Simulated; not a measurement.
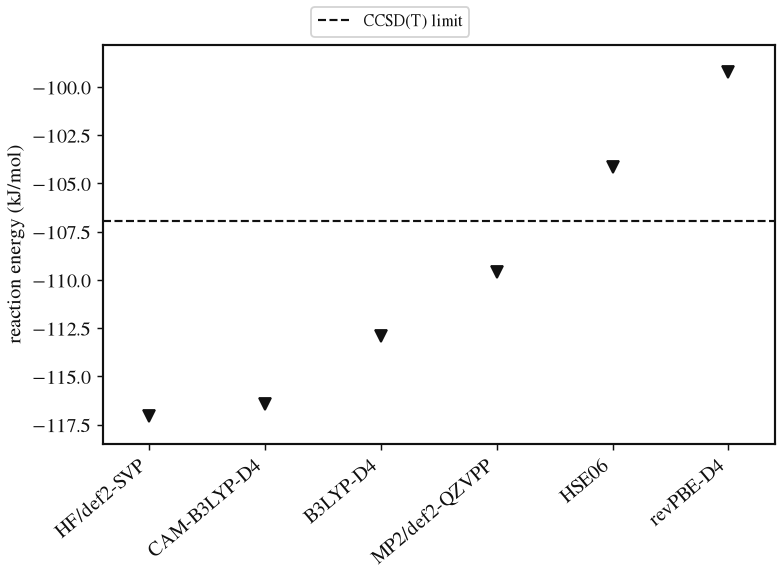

Electronic reaction energy of C₂H₉FSi₂ (C[SiH2][SiH](C)F) + H₂O (O) → CH₇FOSi₂ (C[SiH2][SiH](O)F) + CH₄ (C) (SMILES in brackets) at several levels (functionals in def2-TZVPP unless a basis is named), isolated molecules at PBE0-D4 triple-zeta geometries, minima by their frequencies, no zero-point or thermal terms. The line is frozen-core CCSD(T) at the basis limit (MP2 extrapolated from triple and quadruple zeta, plus CCSD(T) less MP2 in a smaller set). No dispersion term is added to HSE06. The distance of HF/def2-SVP and MP2/def2-QZVPP to the limit includes basis error.

What range do the values span, the line included?

From −117.1 kJ/mol (HF/def2-SVP) to −99.2 kJ/mol (revPBE-D4).

Give the values.

```tsv
level	kJ/mol	less CCSD(T) limit
HF/def2-SVP	−117.1	−10.1
CAM-B3LYP-D4	−116.4	−9.5
B3LYP-D4	−112.9	−6.0
MP2/def2-QZVPP	−109.6	−2.6
HSE06	−104.2	2.8
revPBE-D4	−99.2	7.7
CCSD(T) limit	−106.9	0.0
```

Known limits of this run: one conformer of each flexible molecule.
